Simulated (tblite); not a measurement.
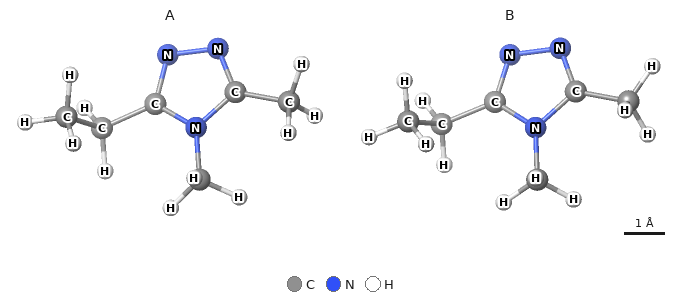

Two geometries of C$_{6}$H$_{11}$N$_{3}$, drawn at one scale. One is the start of a relaxation, the other its converged end. The picture is a ball-and-stick view, seen from a free direction.

These are results of tblite 0.8.0, GFN2-xTB geometry optimisation, gas phase, not measurements. 

Which of the two is the end point?

Structure B is the relaxed one. An H atom moves most after the best rigid fit: 0.67 Å. Largest moves by element: H 0.67 Å, C 0.13 Å, N 0.08 Å. Some distances before and after: C–N 1.358 → 1.301 Å, C–N 1.338 → 1.300 Å, C–N 1.336 → 1.372 Å, C–H 1.116 → 1.094 Å. Bond angles that change, for instance: H–C–H 114.4° → 109.1°, H–C–H 104.7° → 108.9°, C–N–N 104.3° → 108.4°. Groups turn about C–C by about 35°. Over 79 geometry steps the energy falls by 0.424 eV.
